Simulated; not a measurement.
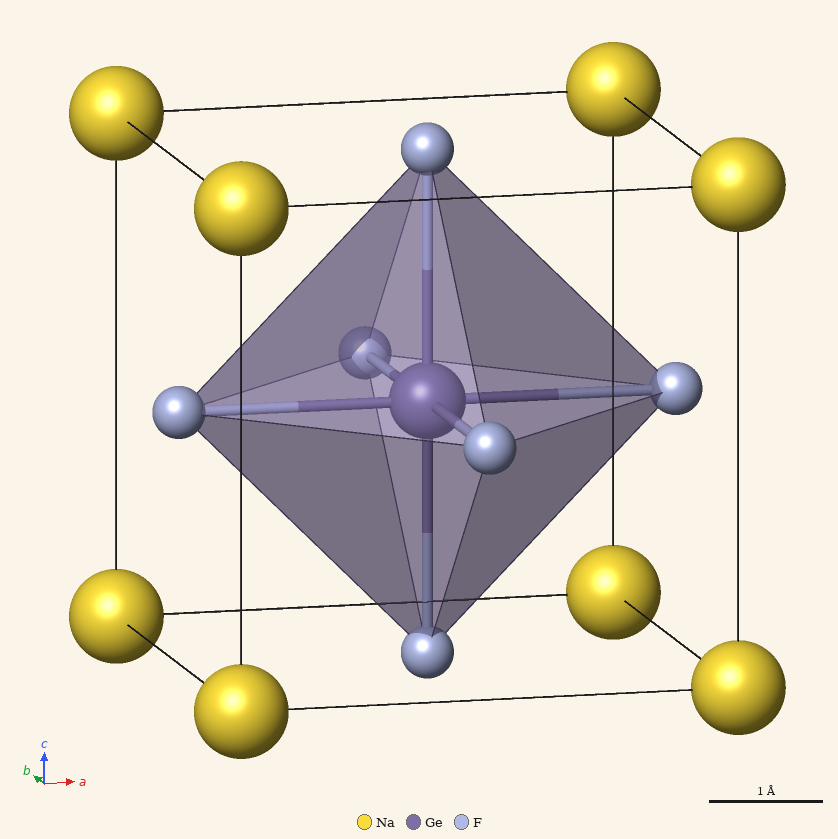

View slightly off an axis, drawn as a polyhedral model. The wireframe shows the conventional unit cell.

NaGeF₃, cubic perovskite, space group Pm-3m (No. 221), a = 4.565 Å, b = 4.565 Å, c = 4.565 Å, α = 90.00°, β = 90.00°, γ = 90.00°. Provenance: a structure type filled with these elements by a generator (whether the compound takes this form wasn't checked). The cell was then strained or its atoms displaced on purpose. A calculation with the program used it as input.

This one geometry was computed with an electronic-structure code (DFT, plane waves, PAW) at three levels of theory: PBE, r2SCAN and HSE06. It was relaxed with r2SCAN and then strained.

Question: Which level gives the highest pressure at this volume, and what does that say about its equilibrium volume?

Answer: Highest: PBE (-4.4 GPa), which points to the largest equilibrium volume. Lowest, with the smallest volume: r2SCAN (-6.0 GPa). Levels within 0.5 GPa of each other can't be told apart.

Question: How does the band gap change with the level of theory?

Answer: PBE: a gap of 2.28 eV, indirect; r2SCAN: a gap of 2.67 eV, indirect; HSE06: a gap of 3.26 eV, indirect.

Question: Collect the results in a table.

Answer:
| level | cutoff (eV) | k-mesh of the run's cell | gap (eV) | pressure (GPa) |
| --- | --- | --- | --- | --- |
| PBE | 420 | 6×6×6 | 2.28 | -4.4 |
| r2SCAN | 500 | 6×6×6 | 2.67 | -6.0 |
| HSE06 | 420 | 4×4×4 | 3.26 | -5.3 |

Gaps are taken on the k-mesh, the band path or extra points of each run.

Wall times with 5 atoms in the input: PBE single point, 3.5 s; r2SCAN single point, 9.5 s; HSE06 single point, 82 s. They ran on 2 threads (processor not recorded). The times give a sense of scale, and aren't a controlled comparison. The program was a development build.
